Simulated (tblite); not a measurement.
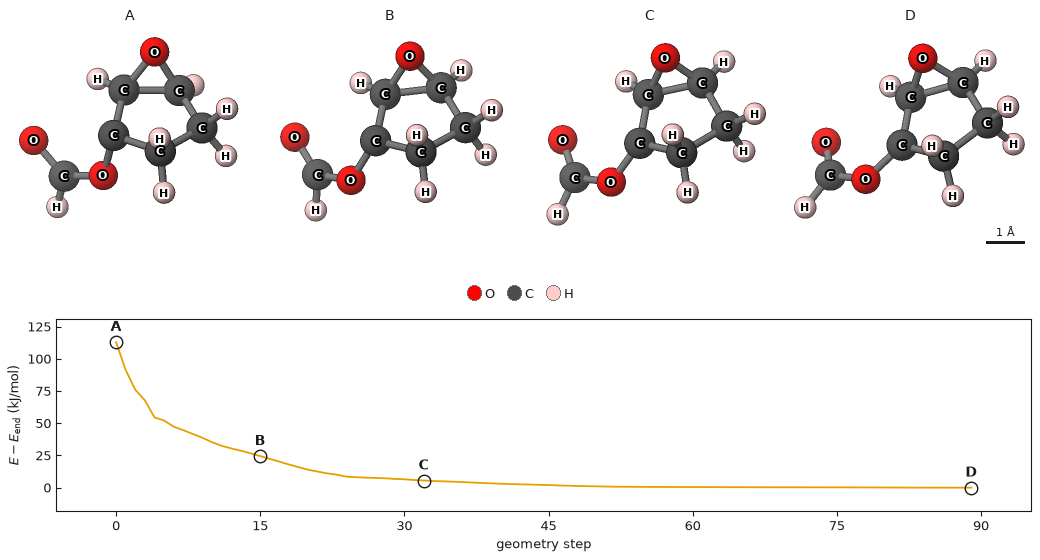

Frames of a relaxation of C$_{6}$H$_{7}$O$_{3}$ (multiplicity 2), marked on the history of the run. A ball-and-stick model, seen at a tilt.

Level of theory: GFN2-xTB geometry optimisation, gas phase (tblite). 

Q: What happens along the run?

A: An H atom moves most after the best rigid fit: 1.30 Å. Largest moves by element: H 1.30 Å, O 0.68 Å, C 0.57 Å. Near-neighbour distances that change, for instance: C–O 1.434 → 1.344 Å, C–O 1.254 → 1.204 Å, C–C 1.500 → 1.542 Å, C–O 1.381 → 1.420 Å. Bond angles that change, for instance: O–C–C 107.7° → 129.5°, O–C–H 123.1° → 107.8°, O–C–C 105.4° → 120.0°. After 89 geometry steps the energy has fallen by 113.1 kJ/mol. Cost: 0.6 s on 1 thread of Arm Neoverse V1, on a shared host. From step 0 to 15: an H atom moves most (0.53 Å), energy −88.5 kJ/mol. From step 15 to 32: an H atom moves most (0.67 Å), energy −19.0 kJ/mol. From step 32 to 89: an H atom moves most (0.49 Å), energy −5.54 kJ/mol.

```csv
step,"E − E(0), kJ/mol"
0,0.00
1,-21.70
2,-36.95
3,-45.30
4,-58.48
5,-60.93
6,-65.70
7,-68.43
8,-71.39
9,-74.34
10,-77.80
14,-86.39
18,-95.08
22,-101.99
27,-105.49
31,-107.08
35,-108.37
39,-109.70
43,-110.60
47,-111.50
52,-112.31
56,-112.50
60,-112.58
64,-112.66
68,-112.74
72,-112.78
77,-112.83
81,-112.95
85,-113.03
89,-113.05
```
